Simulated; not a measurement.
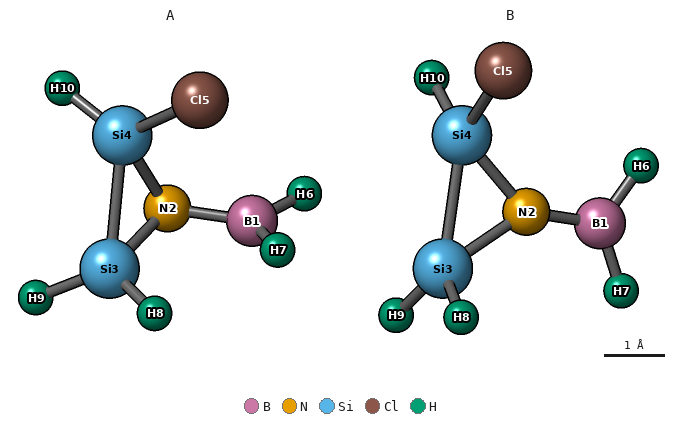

Two geometries of BSi2NH5Cl (coarse preliminary run), drawn at one scale. One is the start of a relaxation, the other its converged end. The picture is a ball-and-stick view, seen face on.

Computed with RKS PBE-D4/def2-SVP. (force threshold 0.03 eV/Å; at most 200 steps)

Q: Which of the two is the end point?

A: Structure B is the relaxed one. The start comes from a force field. The atom that moves furthest after the best rigid fit is H7 (1.67 Å). Largest moves by element: H 1.67 Å, Cl 0.81 Å, N 0.78 Å, B 0.28 Å, Si 0.26 Å. Among the contacts that change: B1–Si3 2.658 → 3.043 Å, Si4–H10 1.393 → 1.497 Å, Si3–H8 1.400 → 1.501 Å, Si4–Cl5 2.163 → 2.077 Å. Among the angles between lasting bonds that change: B1–N2–Si3 108.5° → 140.4°, B1–N2–Si4 112.2° → 141.7°, Cl5–Si4–H10 125.0° → 108.1°. After 14 accepted moves (16 points after the start) the energy has fallen by 36.2 kcal/mol. Largest force component: 3.2 eV/Å at the start, 0.013 eV/Å at the end. The line search rejected the trial steps at points 9, 12 of the run, counted from 0. The run took 23 s on 4 threads of Arm Neoverse V1, on a shared host.
